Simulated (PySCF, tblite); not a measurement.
# CH4ClNSi: bond homolysis

Aim: compute the bond homolysis of CH4ClNSi (`C=N[SiH2]Cl`).

Programs: tblite 0.8.0 and PySCF 2.14.0, with routines of our own; each step states its level. All values are computed. Atoms count from 0.

## Step 1: The starting structure

8 atoms, charge 0, multiplicity 1; geometry from: start built from the parent or by distance geometry.

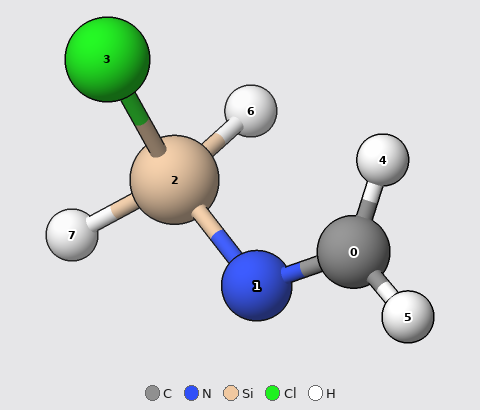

The starting geometry (carbon grey, nitrogen blue, silicon light orange, chlorine green, hydrogen white).

## Step 2: Optimising the geometry with GFN2-xTB

The job: settings as JSON, then the geometry in Å.

```
{"job": {"kind": "relax", "xc": "GFN2-xTB", "basis": "xTB"}, "charge": 0, "multiplicity": 1}
C      1.422600    -0.157600     0.430500
N      0.225500    -0.163200     0.948200
Si    -1.093300    -0.020300    -0.112400
Cl    -1.070900     1.826200    -1.060700
H      1.612400    -0.047700    -0.634000
H      2.281800    -0.248900     1.076600
H     -0.988700    -1.043200    -1.179500
H     -2.371200    -0.126400     0.637800
```

Started as:

```bash
$ OMP_NUM_THREADS=1 python redox_run.py task.json out
```

This one command runs all jobs of the session in turn.

Standard output:

```text
step      E/eV     max force
  0    -364.57057    3.682
  1    -364.64040    3.562
  2    -364.71439    0.581
  3    -364.72324    0.442
  4    -364.73913    0.265
  5    -364.74289    0.263
  6    -364.77087    0.569
  7    -364.78773    0.613
  8    -364.80327    0.295
  9    -364.80963    0.233
 10    -364.81736    0.287
 11    -364.82708    0.355
 12    -364.83848    0.347
 13    -364.84638    0.249
 14    -364.84939    0.104
 15    -364.85009    0.085
 16    -364.85070    0.081
 17    -364.85118    0.064
 18    -364.85152    0.077
 19    -364.85185    0.068
 20    -364.85218    0.062
 21    -364.85244    0.059
 22    -364.85261    0.038
 23    -364.85275    0.043
 24    -364.85295    0.053
 25    -364.85330    0.086
 26    -364.85389    0.115
 27    -364.85488    0.129
 28    -364.85658    0.135
 29    -364.85921    0.158
 30    -364.86247    0.199
 31    -364.86631    0.224
 32    -364.86618    0.431
 33    -364.87222    0.313
 34    -364.87800    0.157
 35    -364.88275    0.168
 36    -364.88904    0.392
 37    -364.89326    0.307
 38    -364.89847    0.265
 39    -364.90473    0.167
 40    -364.90961    0.325
 41    -364.91214    0.187
 42    -364.91460    0.125
 43    -364.91568    0.109
 44    -364.91726    0.088
 45    -364.91851    0.108
 46    -364.91987    0.078
 47    -364.92050    0.086
 48    -364.92064    0.051
 49    -364.92081    0.042
 50    -364.92091    0.040
 51    -364.92108    0.042
 52    -364.92122    0.040
 53    -364.92137    0.046
 54    -364.92150    0.048
 55    -364.92165    0.041
 56    -364.92179    0.040
 57    -364.92189    0.025
 58    -364.92194    0.019
 59    -364.92197    0.017
 60    -364.92200    0.019
 61    -364.92205    0.025
 62    -364.92212    0.025
 63    -364.92217    0.016
 64    -364.92219    0.006
```

Hardware: 1 thread of Intel Xeon 6975P-C, shared host.

Relaxation path: (not every step is listed)

```tsv
step	energy from step 0 (eV)	largest force (eV/Å)
0	0.0000	3.6820
1	-0.0698	3.5616
2	-0.1438	0.5807
3	-0.1527	0.4422
4	-0.1686	0.2645
5	-0.1723	0.2628
6	-0.2003	0.5693
7	-0.2172	0.6128
8	-0.2327	0.2951
13	-0.2758	0.2494
18	-0.2810	0.0774
23	-0.2822	0.0426
28	-0.2860	0.1352
33	-0.3017	0.3132
38	-0.3279	0.2650
43	-0.3451	0.1086
48	-0.3501	0.0509
53	-0.3508	0.0462
58	-0.3514	0.0190
59	-0.3514	0.0172
60	-0.3514	0.0191
61	-0.3515	0.0250
62	-0.3516	0.0255
63	-0.3516	0.0158
64	-0.3516	0.0058
```

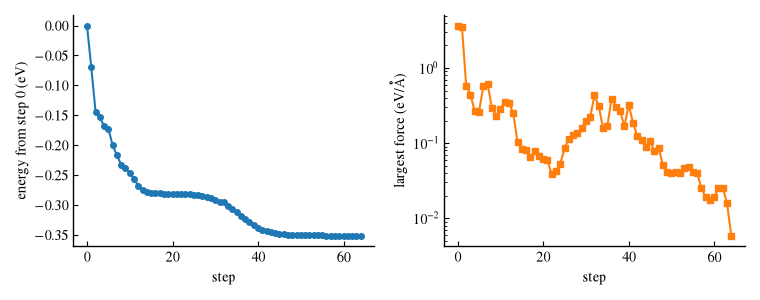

Energy and largest force along the relaxation.

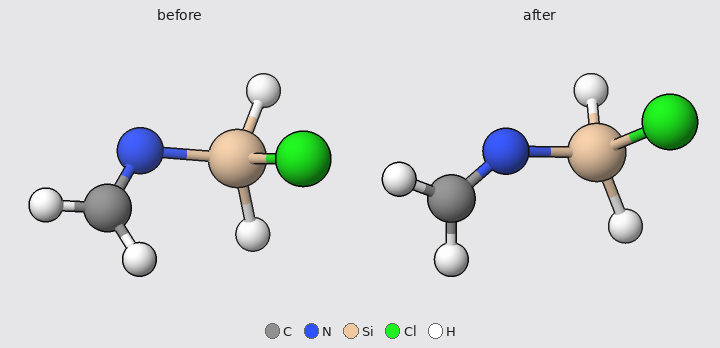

The geometry before (left) and after (right).

Distances of close pairs at the start and the end, largest changes first:

```tsv
bond	before (Å)	after (Å)	change (Å)
Si2–Cl3	2.076	2.011	-0.065
C0–N1	1.304	1.246	-0.058
Si2–H7	1.486	1.456	-0.030
N1–Si2	1.698	1.719	+0.021
Si2–H6	1.482	1.462	-0.020
C0–H5	1.079	1.087	+0.009
C0–H4	1.087	1.094	+0.007
```

The final coordinates are the input of the step that follows.

## Step 3: Infrared spectrum with GFN2-xTB

The job: settings as JSON, then the geometry in Å.

```
{"job": {"kind": "ir", "xc": "GFN2-xTB", "basis": "xTB"}, "charge": 0, "multiplicity": 1}
C      1.505955    -0.208174     0.480718
N      0.346468     0.238947     0.569504
Si    -1.135888     0.056699    -0.281701
Cl    -1.582846     1.931073    -0.858122
H      1.846118    -0.917280    -0.279289
H      2.254664     0.112247     1.201338
H     -1.161979    -0.788842    -1.474526
H     -2.054377    -0.405843     0.748430
```

Standard output:

```text
mode    cm-1     km/mol
  1      84.5      3.67
  2     176.8     11.67
  3     244.3     10.78
  4     434.1      4.15
  5     516.7     90.59
  6     518.7     47.28
  7     584.1     27.45
  8     714.0    362.83
  9     767.4    169.68
 10     794.9    224.23
 11    1003.9     10.89
 12    1140.6     15.30
 13    1449.7      0.97
 14    1782.6    150.32
 15    2243.1    267.27
 16    2319.6    166.56
 17    2878.5     85.14
 18    2975.3     41.16
ZPE 123.387  H(298)-E 141.356  G(298)-E 46.011 kJ/mol  S 319.79 J/(mol K)
```

Hardware: 1 thread of Intel Xeon 6975P-C, shared host.

Which atoms move in the most intense modes:

```tsv
cm⁻¹	km/mol	atoms
517	90.6	Si2 36 %, H6 21 %, Cl3 21 %, H7 17 %
714	362.8	H7 43 %, H6 43 %
767	169.7	H6 24 %, Si2 23 %, N1 21 %, H7 18 %
795	224.2	H7 34 %, H6 26 %, Si2 25 %
1783	150.3	N1 51 %, C0 47 %
2243	267.3	H6 92 %
2320	166.6	H7 93 %
2878	85.1	H4 92 %
```

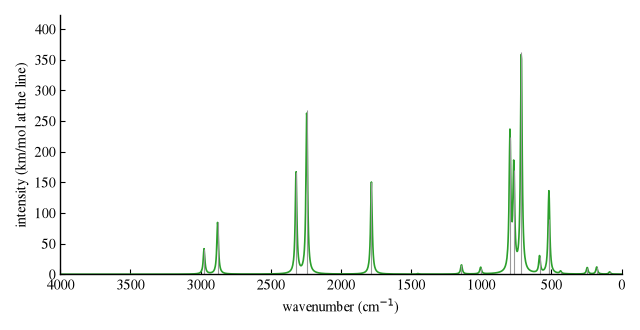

The infrared spectrum from these modes, unscaled. Lines are broadened to a width of 14 cm⁻¹ (Lorentzian).

## Step 4: Optimising the geometry at PBE0-D3(BJ)/def2-SVP

The job, as its differences from that of step 3:

```diff
@@ -1,2 +1,2 @@
-{"job": {"kind": "ir", "xc": "GFN2-xTB", "basis": "xTB"}, "charge": 0, "multiplicity": 1}
+{"job": {"xc": "PBE0", "basis": "def2-SVP", "d3": "d3bj", "grid": 1, "kind": "geom"}, "charge": 0, "multiplicity": 1}
 C      1.505955    -0.208174     0.480718
```

Standard output:

```text
step   0  E = -844.29462400  max force = 0.019680
step   1  E = -844.29861977  max force = 0.006255
step   2  E = -844.29931175  max force = 0.001826
step   3  E = -844.29961984  max force = 0.001710
step   4  E = -844.29966934  max force = 0.000547
step   5  E = -844.29968476  max force = 0.000229
step   6  E = -844.29969416  max force = 0.000701
step   7  E = -844.29968641  max force = 0.000540
step   8  E = -844.29968381  max force = 0.000097
step   9  E = -844.29968481  max force = 0.000068
optimisation converged
```

Wall time 17 s (1 thread of Intel Xeon 6975P-C, shared host).

The steps of the relaxation:

```tsv
step	energy from step 0 (eV)	largest force component (eV/Å)
0	0.0000	1.0120
1	-0.1087	0.3216
2	-0.1276	0.0939
3	-0.1359	0.0879
4	-0.1373	0.0281
5	-0.1377	0.0118
6	-0.1380	0.0360
7	-0.1378	0.0278
8	-0.1377	0.0050
9	-0.1377	0.0035
```

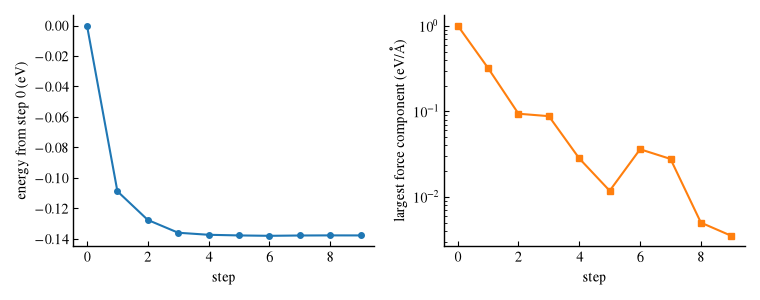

Energy and largest force along the relaxation.

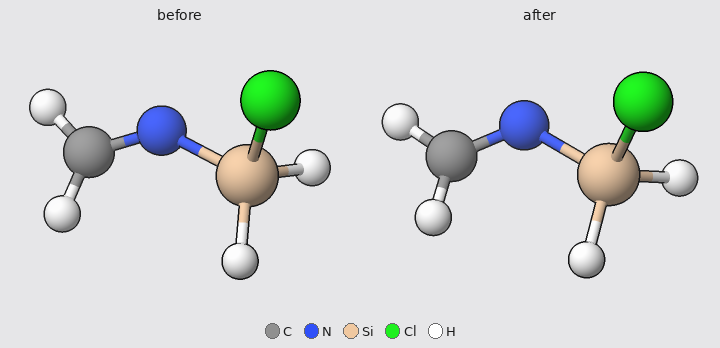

The geometry before (left) and after (right).

Close pairs (by a distance rule), those that changed most:

```tsv
bond	before (Å)	after (Å)	change (Å)
Si2–Cl3	2.011	2.061	+0.049
Si2–H6	1.462	1.496	+0.034
Si2–H7	1.456	1.484	+0.029
N1–Si2	1.719	1.747	+0.028
C0–H4	1.094	1.112	+0.019
C0–H5	1.087	1.106	+0.019
C0–N1	1.246	1.263	+0.017
```

The final coordinates are the input of the step that follows.

```tsv
at the end point	value
point group (found at 0.08 Å tolerance)	C1
rotational constants (GHz, main isotopes)	12.060, 2.366, 2.125
dipole moment (D)	2.45
```

## Step 5: Harmonic vibrations (CH4ClNSi): PBE0-D3(BJ)/def2-SVP

The job: settings as JSON, then the geometry in Å.

```
{"job": {"xc": "PBE0", "basis": "def2-SVP", "d3": "d3bj", "grid": 2, "kind": "hessian"}, "charge": 0, "multiplicity": 1}
C      1.484003    -0.161849     0.398135
N      0.357943     0.274028     0.768095
Si    -1.111647     0.056435    -0.151361
Cl    -1.745325     1.919230    -0.763899
H      1.664926    -0.728347    -0.542009
H      2.382017     0.009020     1.020639
H     -0.903069    -0.784696    -1.370958
H     -2.145211    -0.526602     0.740180
```

Standard output:

```text
coarse grid: 7880 points
cycle   1  E = -844.1678117114  dE =  2.319e-01  |g| = 4.018e-01  |ddm| = 2.793e+00
cycle   2  E = -844.1056282083  dE =  6.218e-02  |g| = 6.594e-01  |ddm| = 1.035e+00
cycle   3  E = -844.2070007254  dE = -1.014e-01  |g| = 9.279e-02  |ddm| = 6.292e-01
cycle   4  E = -844.2090835647  dE = -2.083e-03  |g| = 2.441e-02  |ddm| = 1.191e-01
cycle   5  E = -844.2092462408  dE = -1.627e-04  |g| = 2.886e-03  |ddm| = 2.938e-02
cycle   6  E = -844.2092483697  dE = -2.129e-06  |g| = 9.571e-04  |ddm| = 3.816e-03
final grid: 67360 points
cycle   7  E = -844.2996295696  dE = -7.830e-06  |g| = 4.585e-03  |ddm| = 1.250e-02
cycle   8  E = -844.2996275285  dE =  2.041e-06  |g| = 5.470e-03  |ddm| = 1.028e-02
cycle   9  E = -844.2996350037  dE = -7.475e-06  |g| = 9.307e-04  |ddm| = 5.807e-03
cycle  10  E = -844.2996351979  dE = -1.942e-07  |g| = 1.634e-04  |ddm| = 7.735e-04
cycle  11  E = -844.2996352044  dE = -6.446e-09  |g| = 2.485e-05  |ddm| = 1.742e-04
cycle  12  E = -844.2996352045  dE = -1.605e-10  |g| = 6.826e-06  |ddm| = 3.865e-05
cycle  13  E = -844.2996352045  dE = -1.319e-11  |g| = 1.853e-06  |ddm| = 9.174e-06
converged SCF energy = -844.2996352045

mode    cm-1
  1      84.4
  2     198.7
  3     264.2
  4     518.9
  5     580.2
  6     643.7
  7     718.6
  8     749.9
  9     896.3
 10     954.3
 11    1124.3
 12    1213.3
 13    1509.2
 14    1789.1
 15    2213.8
 16    2284.6
 17    2977.5
 18    3093.4
ZPE 130.479  H(298)-E 147.371  G(298)-E 53.749 kJ/mol  S 314.01 J/(mol K)
```

Wall time 58 s (1 thread of Intel Xeon 6975P-C, shared host); peak memory 1.3 GiB.

Zero-point energy 130.48 kJ/mol (xTB gave 123.39).

## Step 6: Single point (CH4ClNSi): M06-2X/def2-TZVP

Geometry: PBE0-D3(BJ)/def2-SVP.

The job, as its differences from that of step 5:

```diff
@@ -1,2 +1,2 @@
-{"job": {"xc": "PBE0", "basis": "def2-SVP", "d3": "d3bj", "grid": 2, "kind": "hessian"}, "charge": 0, "multiplicity": 1}
+{"job": {"kind": "sp", "xc": "M06-2X", "basis": "def2-TZVP", "grid": 3}, "charge": 0, "multiplicity": 1}
 C      1.484003    -0.161849     0.398135
```

Standard output:

```text
coarse grid: 32920 points
cycle   1  E = -844.9312205144  dE =  3.093e-01  |g| = 4.097e-01  |ddm| = 2.078e+00
cycle   2  E = -844.9186208060  dE =  1.260e-02  |g| = 5.212e-01  |ddm| = 5.992e-01
cycle   3  E = -844.9752751186  dE = -5.665e-02  |g| = 6.786e-02  |ddm| = 3.247e-01
cycle   4  E = -844.9761964335  dE = -9.213e-04  |g| = 3.467e-02  |ddm| = 7.266e-02
cycle   5  E = -844.9764741065  dE = -2.777e-04  |g| = 3.390e-03  |ddm| = 2.756e-02
cycle   6  E = -844.9764784711  dE = -4.365e-06  |g| = 1.346e-03  |ddm| = 5.266e-03
final grid: 105312 points
cycle   7  E = -844.9775547724  dE = -1.106e-05  |g| = 3.116e-03  |ddm| = 1.437e-02
cycle   8  E = -844.9775551279  dE = -3.554e-07  |g| = 2.624e-03  |ddm| = 3.785e-03
cycle   9  E = -844.9775563269  dE = -1.199e-06  |g| = 6.796e-04  |ddm| = 1.918e-03
cycle  10  E = -844.9775564218  dE = -9.487e-08  |g| = 1.742e-04  |ddm| = 4.364e-04
cycle  11  E = -844.9775564284  dE = -6.617e-09  |g| = 4.341e-05  |ddm| = 1.440e-04
converged SCF energy = -844.9775564284
```

Wall time 8.2 s (1 thread of Intel Xeon 6975P-C, shared host); peak memory 0.58 GiB.

## Step 7: Optimising the geometry with GFN2-xTB

This step treats CH3ClNSi radical, labelled `[CH]=N[SiH2]Cl` (the label fixes atoms and charge, not where charge and spin sit).

The job: settings as JSON, then the geometry in Å.

```
{"job": {"kind": "relax", "xc": "GFN2-xTB", "basis": "xTB"}, "charge": 0, "multiplicity": 2}
C      1.500200    -0.168000     0.392900
N      0.347200     0.282700     0.745100
Si    -1.094200     0.048800    -0.148200
Cl    -1.747800     1.933900    -0.784500
H      2.378800     0.005200     1.032000
H     -0.914100    -0.786400    -1.379700
H     -2.144800    -0.520800     0.729200
```

Standard output:

```text
step      E/eV     max force
  0    -348.88656    4.300
  1    -348.94067    5.473
  2    -349.09948    0.843
  3    -349.12322    0.647
  4    -349.15063    0.251
  5    -349.15448    0.227
  6    -349.17453    0.390
  7    -349.18593    0.439
  8    -349.20422    0.390
  9    -349.21462    0.334
 10    -349.22679    0.330
 11    -349.23546    0.406
 12    -349.24498    0.355
 13    -349.25074    0.173
 14    -349.25307    0.174
 15    -349.25437    0.111
 16    -349.25616    0.174
 17    -349.25806    0.209
 18    -349.25940    0.110
 19    -349.26043    0.177
 20    -349.26139    0.134
 21    -349.26189    0.079
 22    -349.26207    0.041
 23    -349.26219    0.050
 24    -349.26232    0.049
 25    -349.26257    0.058
 26    -349.26277    0.052
 27    -349.26287    0.025
 28    -349.26290    0.023
 29    -349.26293    0.022
 30    -349.26298    0.027
 31    -349.26304    0.030
 32    -349.26307    0.016
 33    -349.26308    0.013
 34    -349.26309    0.012
 35    -349.26310    0.013
 36    -349.26312    0.020
 37    -349.26314    0.018
 38    -349.26316    0.008
```

Hardware: 1 thread of Intel Xeon 6975P-C, shared host.

Relaxation path: (not every step is listed)

```tsv
step	energy from step 0 (eV)	largest force (eV/Å)
0	0.0000	4.2995
1	-0.0541	5.4735
2	-0.2129	0.8433
3	-0.2367	0.6473
4	-0.2641	0.2514
5	-0.2679	0.2274
6	-0.2880	0.3895
7	-0.2994	0.4395
8	-0.3177	0.3896
10	-0.3402	0.3297
12	-0.3584	0.3554
14	-0.3665	0.1741
16	-0.3696	0.1741
18	-0.3728	0.1096
20	-0.3748	0.1336
22	-0.3755	0.0413
24	-0.3758	0.0491
26	-0.3762	0.0520
28	-0.3763	0.0233
30	-0.3764	0.0275
32	-0.3765	0.0165
33	-0.3765	0.0133
34	-0.3765	0.0123
35	-0.3765	0.0135
36	-0.3766	0.0200
37	-0.3766	0.0178
38	-0.3766	0.0079
```

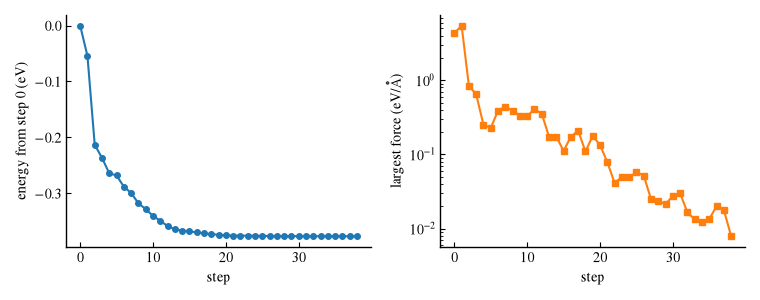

Energy and largest force along the relaxation.

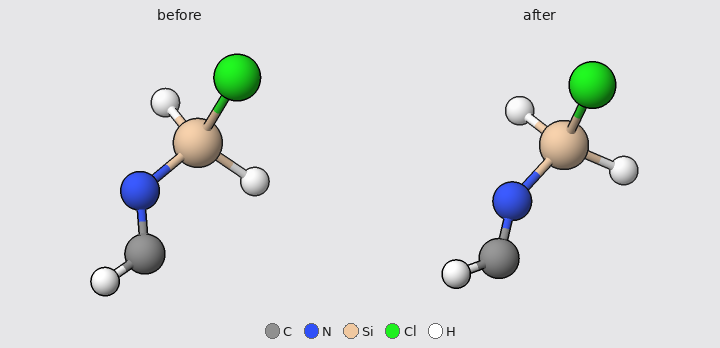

Before and after, at one scale.

Close pairs (by a distance rule), those that changed most:

```tsv
bond	before (Å)	after (Å)	change (Å)
Si2–Cl3	2.094	2.014	-0.080
C0–N1	1.287	1.218	-0.069
Si2–H5	1.499	1.459	-0.040
Si2–H6	1.483	1.457	-0.026
C0–H4	1.100	1.081	-0.019
N1–Si2	1.712	1.717	+0.005
```

The next job starts from the end point, and lists it.

## Step 8: Vibrational analysis with GFN2-xTB

The job: settings as JSON, then the geometry in Å.

```
{"job": {"kind": "ir", "xc": "GFN2-xTB", "basis": "xTB"}, "charge": 0, "multiplicity": 2}
C      1.586231    -0.158745     0.501841
N      0.402665     0.129573     0.484121
Si    -1.139294     0.007606    -0.261241
Cl    -1.613456     1.913596    -0.708941
H      2.297713     0.180935     1.241812
H     -1.234524    -0.775417    -1.488988
H     -1.973955    -0.502173     0.818072
```

Standard output:

```text
mode    cm-1     km/mol
  1     106.0      1.02
  2     200.8      2.62
  3     227.1     11.48
  4     415.2     17.17
  5     497.2    109.80
  6     508.3     65.46
  7     558.3     33.37
  8     704.0    293.65
  9     748.7    209.11
 10     787.9    196.13
 11     959.0    118.36
 12    1930.8     14.69
 13    2258.3    252.08
 14    2311.6    140.75
 15    2958.2     66.51
ZPE 90.745  H(298)-E 108.689  G(298)-E 11.880 kJ/mol  S 324.70 J/(mol K)
```

Which atoms move in the most intense modes:

```tsv
cm⁻¹	km/mol	atoms
497	109.8	H5 33 %, H6 27 %, Si2 24 %
704	293.6	H6 46 %, H5 32 %
749	209.1	Si2 34 %, H5 16 %, N1 15 %, C0 15 %
788	196.1	H6 48 %, H5 33 %, Si2 14 %
959	118.4	H4 71 %, C0 17 %, N1 10 %
2258	252.1	H5 85 %, H6 11 %
2312	140.8	H6 86 %, H5 12 %
2958	66.5	H4 92 %
```

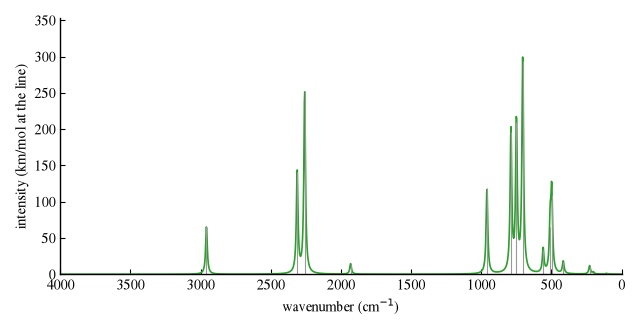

The infrared spectrum from these modes, unscaled. Lines are broadened to a width of 14 cm⁻¹ (Lorentzian).

## Step 9: Relaxing the molecule at PBE0-D3(BJ)/def2-SVP

This step treats CH3ClNSi radical, labelled `[CH]=N[SiH2]Cl` (the label fixes atoms and charge, not where charge and spin sit).

The job, as its differences from that of step 8:

```diff
@@ -1,2 +1,2 @@
-{"job": {"kind": "ir", "xc": "GFN2-xTB", "basis": "xTB"}, "charge": 0, "multiplicity": 2}
+{"job": {"xc": "PBE0", "basis": "def2-SVP", "d3": "d3bj", "grid": 1, "kind": "geom"}, "charge": 0, "multiplicity": 2}
 C      1.586231    -0.158745     0.501841
```

Standard output:

```text
step   0  E = -843.64288582  max force = 0.017789
step   1  E = -843.64622558  max force = 0.005736
step   2  E = -843.64666681  max force = 0.001456
step   3  E = -843.64692538  max force = 0.002160
step   4  E = -843.64700908  max force = 0.001140
step   5  E = -843.64704080  max force = 0.000405
step   6  E = -843.64704786  max force = 0.000294
optimisation converged
```

It took 17 s on 1 thread of Intel Xeon 6975P-C, shared host.

Relaxation path:

```tsv
step	energy from step 0 (eV)	largest force component (eV/Å)
0	0.0000	0.9147
1	-0.0909	0.2950
2	-0.1029	0.0749
3	-0.1099	0.1111
4	-0.1122	0.0586
5	-0.1131	0.0208
6	-0.1133	0.0151
```

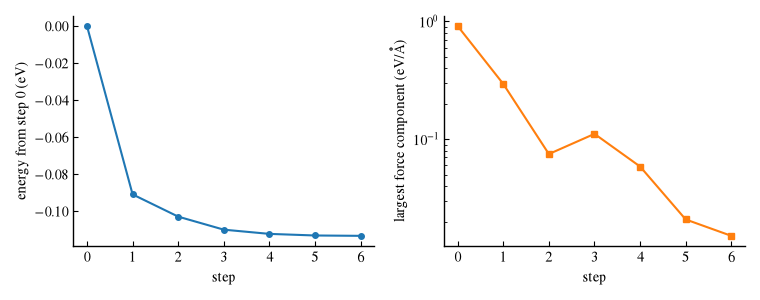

Energy and force, step by step.

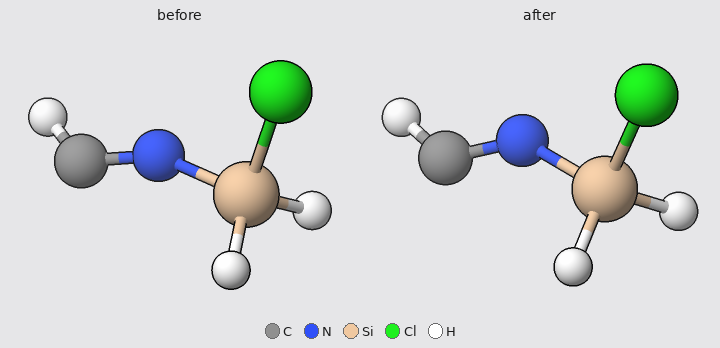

Before and after, at one scale.

Close pairs (by a distance rule), those that changed most:

```tsv
bond	before (Å)	after (Å)	change (Å)
Si2–Cl3	2.014	2.058	+0.043
C0–H4	1.081	1.113	+0.032
N1–Si2	1.717	1.747	+0.030
Si2–H5	1.459	1.488	+0.029
Si2–H6	1.457	1.483	+0.027
C0–N1	1.218	1.229	+0.011
```

The end geometry stands in the next job.

```tsv
at the end point	value
point group (found at 0.08 Å tolerance)	C1
rotational constants (GHz, main isotopes)	13.000, 2.401, 2.113
dipole moment (D)	1.30
⟨S²⟩	0.753
```

(Continued in part 2 of 4.)
